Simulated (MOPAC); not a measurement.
# PM6-D3H4 run of CH8N2Si (SMILES C[SiH](N)N)

What is the adiabatic ionisation energy of CH8N2Si at PM6-D3H4? 

The calculation is run with MOPAC 23.2.5.

6 further runs of the same task are left out: 6 set aside as unsound or not needed.

## (1) The molecule

CH8N2Si has 12 atoms, charge 0, and is taken as a singlet. As SMILES, `C[SiH](N)N`. All atoms were displaced at random from a relaxed shape. The run starts from this shape.

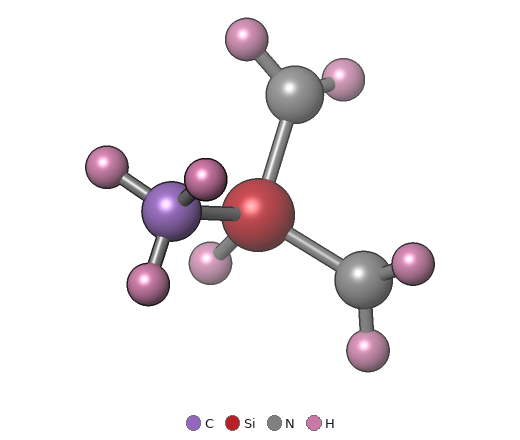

Viewed from a chosen angle; carbon purple, silicon red, nitrogen grey, hydrogen pink.

## (2) A geometry optimisation at PM6-D3H4

Input file input.mop:

```
PM6-D3H4 CYCLES=300 PRECISE DISP BONDS SINGLET GNORM=0.02 AUX(PRECISION=9) THREADS=1
CH8N2Si
C[SiH](N)N
C     -0.825533 1     1.273714 1    -0.463428 1
Si    -0.170297 1    -0.286049 1     0.359278 1
N      1.330709 1    -0.143120 1     1.186874 1
N      0.128217 1    -1.397509 1    -0.951988 1
H     -0.120692 1     1.665718 1    -1.212774 1
H     -0.986316 1     2.038661 1     0.284529 1
H     -1.783548 1     1.068975 1    -0.974593 1
H     -1.111633 1    -0.709806 1     1.396277 1
H      2.185444 1     0.124352 1     0.737919 1
H      1.358701 1     0.053621 1     2.177572 1
H     -0.490834 1    -1.403484 1    -1.764778 1
H      0.507731 1    -2.313384 1    -0.736259 1
```

Launch:

```sh
mopac input.mop
```

input.out:

```text
MOPAC v23.2.5
PM6-D3H4 CALCULATION RESULTS
[...]
 *  GNORM      - EXIT WHEN GRADIENT NORM DROPS BELOW 0.020
[...]
           Empirical Formula: C H8 N2 Si  =    12 atoms
      MOLECULAR POINT GROUP   :   C1
[...]
 CYCLE:     1 TIME:   0.008 TIME LEFT:  2.00D  GRAD.:    52.790 HEAT: -32.08417
[...]
 CYCLE:    80 TIME:   0.000 TIME LEFT:  2.00D  GRAD.:     0.013 HEAT: -37.13052
[...]
     SCF FIELD WAS ACHIEVED
[...]
                              SUM =        -37.13052 KCAL/MOL = FINAL HEAT OF FORMATION
          TOTAL ENERGY            =       -665.47366 EV
          ELECTRONIC ENERGY       =      -2257.03939 EV
          CORE-CORE REPULSION     =       1591.56574 EV
          COSMO AREA              =        117.82 SQUARE ANGSTROMS
          COSMO VOLUME            =        106.02 CUBIC ANGSTROMS
          GRADIENT NORM           =          0.01310          =       0.00378 PER ATOM
          IONIZATION POTENTIAL    =          9.281648 EV
          HOMO LUMO ENERGIES (EV) =         -9.282  1.298
          NO. OF FILLED LEVELS    =         13
          MOLECULAR WEIGHT        =         76.1731         POINT GROUP:  C1
[...]
                             CARTESIAN COORDINATES
   1    C       -0.761033805     1.264725926    -0.468585657
   2   Si       -0.135824139    -0.293382186     0.319494370
   3    N        1.297416170     0.024354263     1.207580579
   4    N       -0.038733729    -1.500544222    -0.894599471
   5    H       -0.056707443     1.669924721    -1.227200195
   6    H       -0.902913774     2.013754737     0.351111202
   7    H       -1.748430475     1.043558592    -0.944289279
   8    H       -1.060120132    -0.786916824     1.323986537
   9    H        2.011264451     0.688022037     0.914459764
  10    H        1.566149932    -0.516904642     2.029287297
  11    H       -0.238159456    -1.322281227    -1.877614416
  12    H        0.329618627    -2.434986173    -0.725162178
[...]
              NET ATOMIC CHARGES AND DIPOLE CONTRIBUTIONS
  ATOM NO.   TYPE          CHARGE      No. of ELECS.   s-Pop       p-Pop       d-Pop
    1          C          -0.693989        4.6940     1.08128     3.61270
    2         Si           0.275054        3.7249     1.05809     1.47937     1.18749
    3          N          -0.564957        5.5650     1.47551     4.08945
    4          N          -0.564826        5.5648     1.47491     4.08992
    5          H           0.173141        0.8269     0.82686
    6          H           0.187152        0.8128     0.81285
    7          H           0.182773        0.8172     0.81723
    8          H           0.039228        0.9608     0.96077
    9          H           0.238958        0.7610     0.76104
   10          H           0.244908        0.7551     0.75509
   11          H           0.242673        0.7573     0.75733
   12          H           0.239884        0.7601     0.76012
 DIPOLE           X         Y         Z       TOTAL
 POINT-CHG.     0.601    -0.797     0.262     1.032
 HYBRID         1.110     0.244    -0.970     1.495
 SUM            1.712    -0.553    -0.708     1.933
[...]
 * JOB ENDED NORMALLY *
[...]
```

Run time: 0.28 s. Hardware: 1 thread of Arm Neoverse V1, shared host.

Step by step:

```tsv
step	energy from the first frame kept (eV)	largest force (eV/Å)
0	0.0000	1.1178
4	-0.1457	0.9347
8	-0.1886	0.3881
12	-0.1995	0.0879
16	-0.2027	0.0542
20	-0.2049	0.0488
24	-0.2093	0.0823
28	-0.2115	0.0639
32	-0.2147	0.0424
36	-0.2161	0.0636
40	-0.2169	0.0485
44	-0.2177	0.0306
48	-0.2183	0.0173
52	-0.2185	0.0101
56	-0.2187	0.0082
60	-0.2188	0.0069
64	-0.2188	0.0025
68	-0.2188	0.0043
72	-0.2188	0.0030
76	-0.2188	0.0054
79	-0.2188	0.0003
```

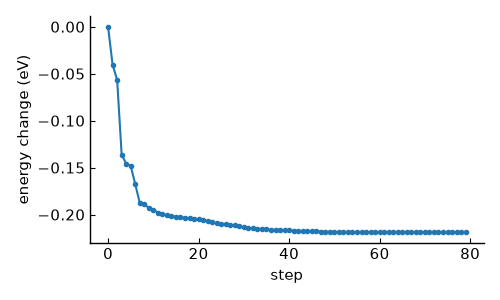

Energy along the run.

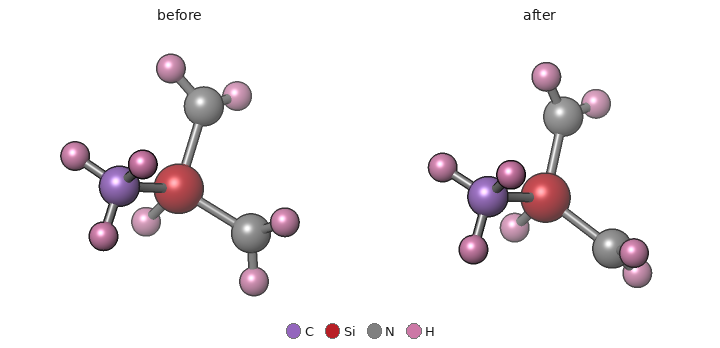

Before and after, at one scale.

After the run. Bond lengths: C1–Si2 1.855 Å, Si2–N3 1.716 Å, Si2–N4 1.715 Å, C1–H5 1.112 Å, C1–H6 1.119 Å, C1–H7 1.118 Å, Si2–H8 1.452 Å, N3–H9 1.018 Å, N3–H10 1.020 Å, N4–H11 1.019 Å, N4–H12 1.019 Å. Some angles: C1–Si2–N3 110.2°, C1–Si2–N4 108.0°, N3–Si2–N4 116.7°, C1–Si2–H8 111.4°, N3–Si2–H8 103.7°, N4–Si2–H8 106.7°, Si2–C1–H5 112.5°, Si2–C1–H6 107.1°, Si2–C1–H7 108.2°, Si2–N3–H9 123.9°.

## (3) The doublet cation: a geometry optimisation at PM6-D3H4

Input file calc.mop:

```
CHARGE=1 DOUBLET CYCLES=300 DISP UHF GNORM=0.05 PM6-D3H4 AUX(PRECISION=9) THREADS=1
job CH8N2Si

C     -0.761034 1     1.264726 1    -0.468586 1
Si    -0.135824 1    -0.293382 1     0.319494 1
N      1.297416 1     0.024354 1     1.207581 1
N     -0.038734 1    -1.500544 1    -0.894599 1
H     -0.056707 1     1.669925 1    -1.227200 1
H     -0.902914 1     2.013755 1     0.351111 1
H     -1.748430 1     1.043559 1    -0.944289 1
H     -1.060120 1    -0.786917 1     1.323987 1
H      2.011264 1     0.688022 1     0.914460 1
H      1.566150 1    -0.516905 1     2.029287 1
H     -0.238159 1    -1.322281 1    -1.877614 1
H      0.329619 1    -2.434986 1    -0.725162 1
```

Launch:

```sh
mopac calc.mop
```

calc.out:

```text
MOPAC v23.2.5
PM6-D3H4 CALCULATION RESULTS
[...]
 *  GNORM      - EXIT WHEN GRADIENT NORM DROPS BELOW 0.050
[...]
           Empirical Formula: C H8 N2 Si  =    12 atoms
      MOLECULAR POINT GROUP   :   C1
[...]
 CYCLE:     1 TIME:   0.012 TIME LEFT:  2.00D  GRAD.:   149.945 HEAT:  165.3917
[...]
 CYCLE:    95 TIME:   0.004 TIME LEFT:  2.00D  GRAD.:     0.136 HEAT:  151.9088
[...]
     SCF FIELD WAS ACHIEVED
[...]
                              SUM =        151.90877 KCAL/MOL = FINAL HEAT OF FORMATION
          TOTAL ENERGY            =       -657.27064 EV
          ELECTRONIC ENERGY       =      -2230.32097 EV
          CORE-CORE REPULSION     =       1573.05033 EV
          COSMO AREA              =        120.08 SQUARE ANGSTROMS
          COSMO VOLUME            =        108.16 CUBIC ANGSTROMS
          GRADIENT NORM           =          0.13597          =       0.03925 PER ATOM
          IONIZATION POTENTIAL    =         14.807308 EV
          ALPHA SOMO LUMO (EV)    =        -14.814 -4.095
          BETA  SOMO LUMO (EV)    =        -14.807 -6.946
          NO. OF ALPHA ELECTRONS  =         13
          NO. OF BETA  ELECTRONS  =         12
          MOLECULAR WEIGHT        =         76.1731         POINT GROUP:  C1
[...]
                             CARTESIAN COORDINATES
   1    C       -0.738498535     1.263751638    -0.508341694
   2   Si       -0.146287985    -0.197556720     0.394297808
   3    N        1.311599799    -0.019727848     1.241342868
   4    N       -0.021246900    -1.517313882    -0.939694899
   5    H       -0.057625591     1.647963025    -1.310615401
   6    H       -0.853008445     2.094931500     0.254757561
   7    H       -1.754835751     1.083318456    -0.957689076
   8    H       -1.109946764    -0.991959893     1.150683998
   9    H        2.015134767     0.709587635     1.059744180
  10    H        1.566805679    -0.595353984     2.059835080
  11    H       -0.779435224    -1.658451519    -1.623199772
  12    H        0.732992453    -2.211492295    -1.004316839
[...]
              NET ATOMIC CHARGES AND DIPOLE CONTRIBUTIONS
  ATOM NO.   TYPE          CHARGE      No. of ELECS.   s-Pop       p-Pop       d-Pop
    1          C          -0.773507        4.7735     1.09022     3.68328
    2         Si           0.671417        3.3286     1.04059     1.38114     0.90685
    3          N          -0.581673        5.5817     1.47858     4.10309
    4          N          -0.111612        5.1116     1.53543     3.57618
    5          H           0.218058        0.7819     0.78194
    6          H           0.235187        0.7648     0.76481
    7          H           0.220739        0.7793     0.77926
    8          H           0.037964        0.9620     0.96204
    9          H           0.274632        0.7254     0.72537
   10          H           0.279659        0.7203     0.72034
   11          H           0.266943        0.7331     0.73306
   12          H           0.262193        0.7378     0.73781
 DIPOLE           X         Y         Z       TOTAL
 POINT-CHG.    -0.088    -3.433    -1.432     3.721
 HYBRID         0.726     0.355    -0.702     1.071
 SUM            0.639    -3.079    -2.134     3.800
[...]
                    (S**2)  =    0.762175
[...]
 * JOB ENDED NORMALLY *
[...]
```

It took 0.4 s on 1 thread of Arm Neoverse V1, shared host.

Steps, from the record of the run:

```tsv
step	energy from the first frame kept (eV)	largest force (eV/Å)
0	0.0000	5.3806
4	-0.4891	0.8642
8	-0.5312	0.3124
12	-0.5474	0.0650
16	-0.5498	0.0351
20	-0.5529	0.0565
24	-0.5556	0.0391
28	-0.5628	0.0848
32	-0.5778	0.0718
36	-0.5821	0.0371
40	-0.5834	0.0473
44	-0.5841	0.0119
48	-0.5844	0.0167
52	-0.5845	0.0111
56	-0.5846	0.0069
60	-0.5846	0.0076
64	-0.5847	0.0028
68	-0.5847	0.0016
72	-0.5847	0.0023
76	-0.5846	0.0118
80	-0.5847	0.0029
84	-0.5844	0.0759
88	-0.5846	0.0083
92	-0.5847	0.0052
94	-0.5847	0.0028
```

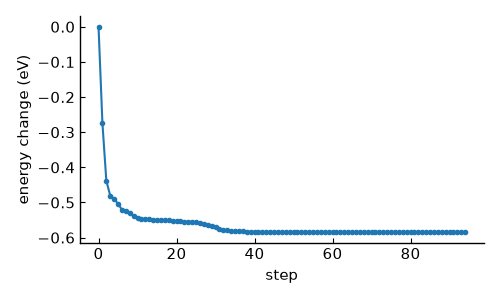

Energy along the run.

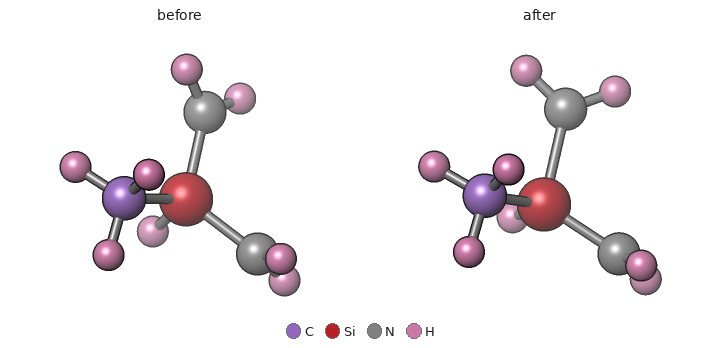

Before and after, at one scale.

After the run. Bond lengths: C1–Si2 1.817 Å, Si2–N3 1.695 Å, Si2–N4 1.881 Å, C1–H5 1.120 Å, C1–H6 1.134 Å, C1–H7 1.126 Å, Si2–H8 1.460 Å, N3–H9 1.029 Å, N3–H10 1.033 Å, N4–H11 1.031 Å, N4–H12 1.027 Å. Some angles: C1–Si2–N3 116.4°, C1–Si2–N4 103.5°, N3–Si2–N4 111.8°, C1–Si2–H8 118.7°, N3–Si2–H8 111.5°, N4–Si2–H8 91.7°, Si2–C1–H5 115.7°, Si2–C1–H6 106.7°, Si2–C1–H7 111.3°, Si2–N3–H9 125.0°.

## (4) What came out

Level: PM6-D3H4.

| quantity | value |
| --- | --- |
| run 1, PM6-D3H4: total energy at the end | -24.45571 Eh |
| run 1, PM6-D3H4: dipole moment | 1.93 D |
| run 1, PM6-D3H4: HOMO energy | -9.28 eV |
| run 1, PM6-D3H4: LUMO energy | 1.30 eV |
| run 1, PM6-D3H4: HOMO–LUMO gap | 10.58 eV |
| run 1, PM6-D3H4: dispersion energy | -4.69 kJ/mol |
| run 1, PM6-D3H4: heat of formation | -37.1 kcal/mol |
| doublet cation: total energy at the end | -24.15425 Eh |
| doublet cation: HOMO energy (over α and β) | -14.81 eV |
| doublet cation: LUMO energy (over α and β) | -6.95 eV |
| doublet cation: dispersion energy | -4.62 kJ/mol |
| doublet cation: heat of formation | 151.9 kcal/mol |
| doublet cation: ⟨S²⟩ | 0.762 |
| adiabatic ionisation energy (to the doublet cation, no zero-point term) | 8.198 eV |

What this shows: The adiabatic ionisation energy (to the doublet cation, no zero-point term) is 8.20 eV (189 kcal/mol). The optimisation (run 1, PM6-D3H4) took 79 steps and changed the energy by -0.219 eV. The optimisation (doublet cation) took 94 steps and changed the energy by -0.585 eV.
